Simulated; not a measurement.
C₂H₈ClInS

The calculation's input:

```
crystal:
  periodic: [false, false, false]
  atoms:
    - {symbol: C, position_ang: [-1.720253, 0.832523, -1.235408]}
    - {symbol: In, position_ang: [0.139869, 0.109191, -0.463401]}
    - {symbol: C, position_ang: [1.170796, -1.757906, -0.264017]}
    - {symbol: S, position_ang: [-0.357046, 0.606607, 2.339260]}
    - {symbol: Cl, position_ang: [1.720027, 1.928763, -0.318766]}
    - {symbol: H, position_ang: [-2.551768, 0.210085, -0.903048]}
    - {symbol: H, position_ang: [-1.872380, 1.856844, -0.895180]}
    - {symbol: H, position_ang: [-1.693968, 0.829047, -2.326211]}
    - {symbol: H, position_ang: [1.479170, -2.119663, -1.246149]}
    - {symbol: H, position_ang: [2.062638, -1.609162, 0.345020]}
    - {symbol: H, position_ang: [0.532541, -2.512203, 0.198176]}
    - {symbol: H, position_ang: [0.718911, -0.102421, 2.719398]}
    - {symbol: H, position_ang: [0.391763, 1.693595, 2.065125]}
basis:
  gaussian: {orbitals: def2-TZVPP}
hamiltonian: {xc: pbe0, dispersion: d4}
output: {orbitals: {seedname: orbitals}}
```

Command:

```sh
dft run in.yaml --threads 4 --pin off --events-out ev --progress --plain --max-ram 11315MiB
```

Geometry: PBE0-D4/def2-TZVP; core potentials replace the inner electrons of In.

Theory: RKS PBE0-D4/def2-TZVPP.

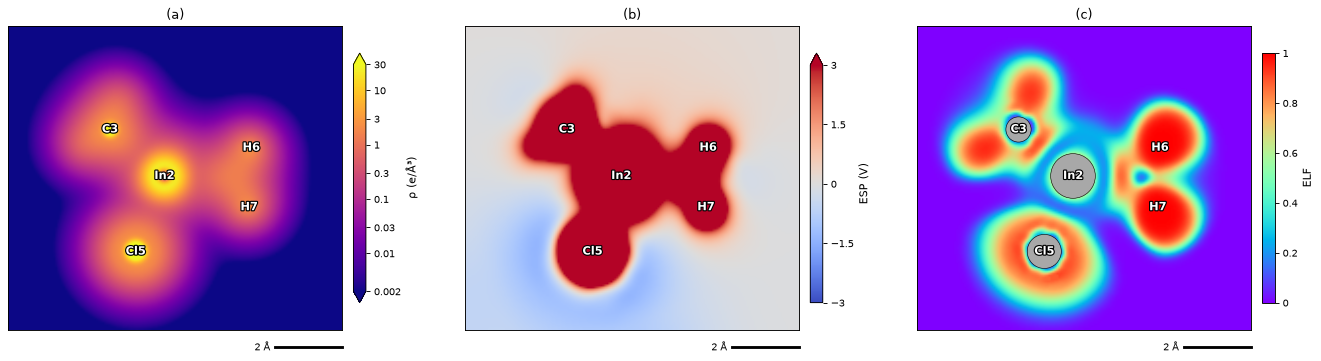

Figure 1. (a) electron density; (b) electrostatic potential; (c) electron localisation function on the plane of atoms C3, In2 and Cl5. Grey discs cover the atomic cores in the ELF map.

Question: What do the fields say about this system?

Answer:
- Atoms in the plane: In, C, Cl and H.
- C–In (2.14 Å): the density is about 0.69 e/Å³ at the midpoint; the ELF peaks at about 0.90 in the valence shell of C, 0.7 Å from its nucleus, and drops to about 0.20 between the two atoms.
- In–Cl (2.41 Å): the density is about 0.49 e/Å³ at the midpoint; the ELF peaks at about 0.85 in the valence shell of Cl, 0.8 Å from its nucleus, and drops to about 0.15 between the two atoms.
- The ELF also peaks beside Cl5, away from the bonds: lone-pair regions.
- In this plane, outside the dense part of the molecule, the potential is most negative (−1.4 V) near Cl5.

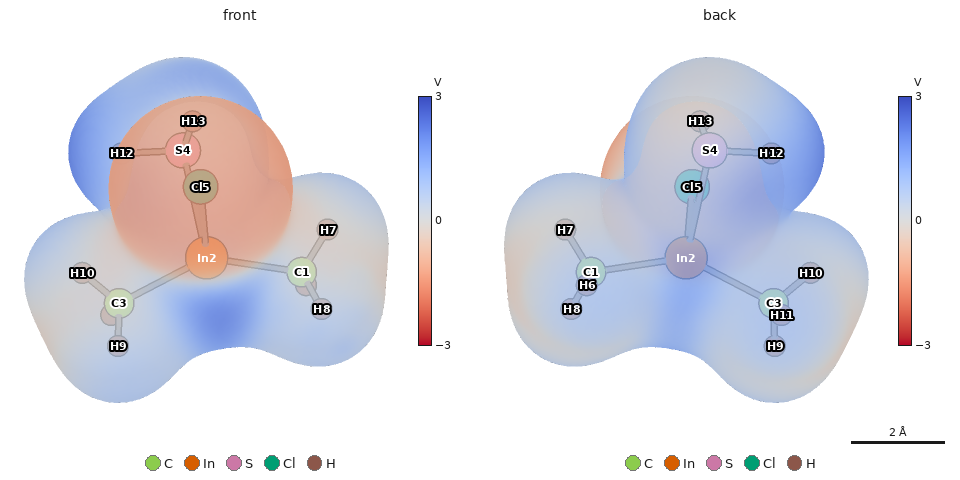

Figure 2. The molecular electrostatic potential painted on the density surface at 0.002 e/bohr³, seen from the front and from behind; the colour scale runs from red (negative) to blue (positive).

Question: Where is the surface potential most negative and most positive?

Answer: The most negative region (about −1.3 V) lies over Cl5, the most positive (about +2.0 V) over In2 and H12.

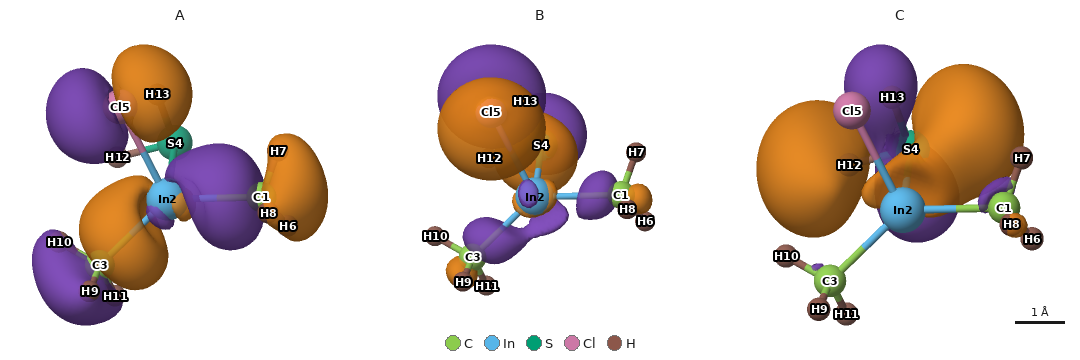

Figure 3. Three frontier orbitals at ±0.08 Å⁻³ᐟ² (orange and purple are the two phases), in no order.

Question: Which picture is the HOMO−1, the HOMO and the LUMO?

Answer: B is the HOMO−1 (−7.86 eV). Its weight (Hirshfeld) is mainly on Cl5 (about 70 %), S4 (about 15 %) and In2 (about 5 %); largely a lone pair of Cl5. A is the HOMO (−7.33 eV). It lies mainly on Cl5 (about 35 %), C1 (about 20 %), C3 (about 20 %) and In2 (about 15 %). C is the LUMO (−0.36 eV). It lies mainly on S4 (about 50 %), H12 (about 25 %), In2 (about 10 %) and H13 (about 10 %).

Question: What is the HOMO–LUMO gap?

Answer: 6.97 eV between the orbital energies.

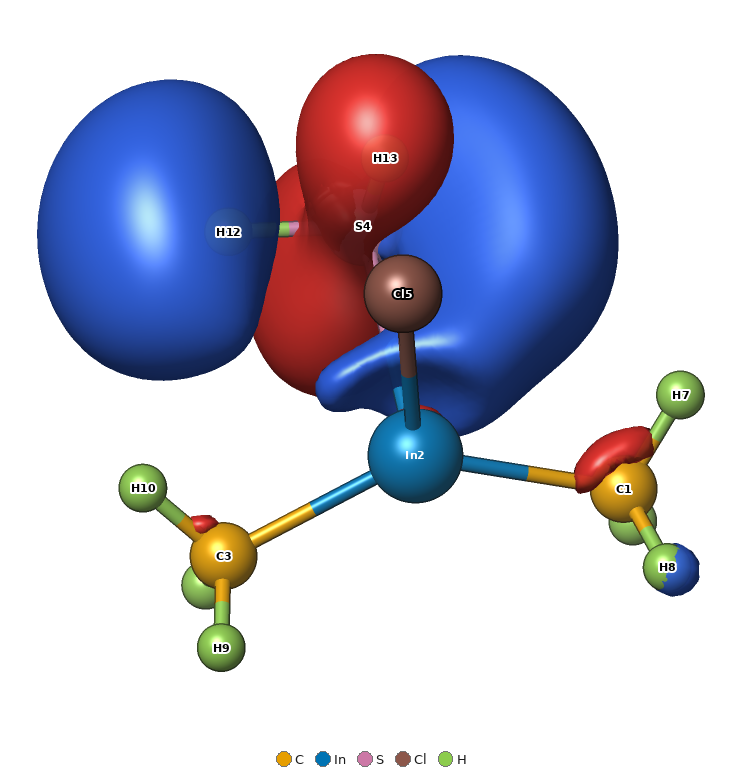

Figure 4. The LUMO at ±0.08 Å⁻³ᐟ² (blue and red are the two phases), seen at a tilt.

Question: Where does this orbital lie, and at what energy?

Answer: By Hirshfeld shares it lies mainly on S4 (about 50 %), H12 (about 25 %), In2 (about 10 %) and H13 (about 10 %). Its energy is −0.36 eV.

Run time: a run of the PBE0-D4/def2-TZVPP single point behind this (13 atoms in its input) took 6.5 s (wall time) on 4 threads of Arm Neoverse V2. The host was shared, and the program was a development build.
